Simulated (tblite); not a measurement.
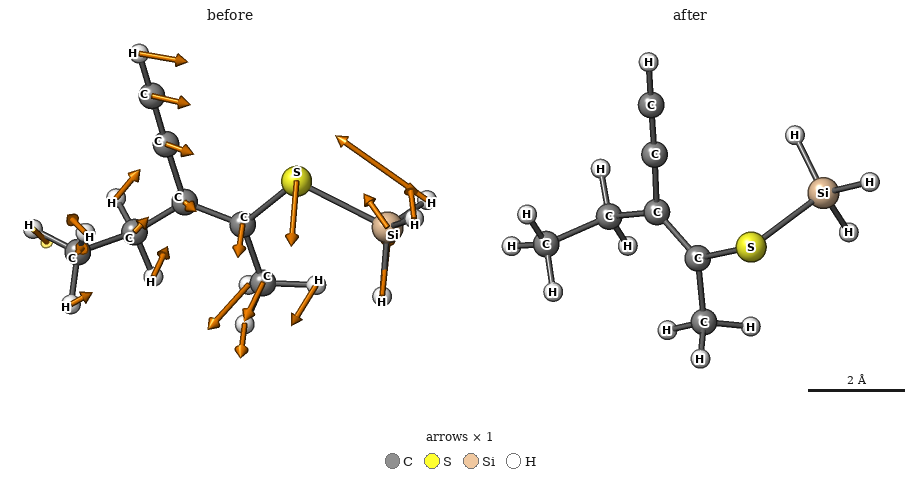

The structure of C7H12SSi before (left) and after (right) a relaxation, at one scale. The orange arrows give the displacements, at their true length.

The picture is a ball-and-stick view, seen at a tilt.

All numbers below come from GFN2-xTB geometry optimisation, gas phase in tblite 0.8.0. 

What changed between the two?

Answer. The energy falls by 0.645 eV in 260 geometry steps. The largest move after the best rigid fit is that of an H atom, 2.38 Å. By element the largest moves are H 2.38 Å, S 1.57 Å, C 1.03 Å, Si 0.92 Å. Near-neighbour distances that change, for instance: C–C 1.460 → 1.414 Å, C–H 1.127 → 1.088 Å, C–C 1.310 → 1.339 Å, C–C 1.486 → 1.509 Å. Bond angles that change, for instance: C–S–Si 109.6° → 98.8°, C–C–S 121.3° → 113.4°, H–Si–H 106.4° → 112.3°. Groups turn about C–S by about 100°, C–C by about 55°, C–C by about 50°. The run took 4.5 s on 1 thread of Arm Neoverse N1 (shared host).
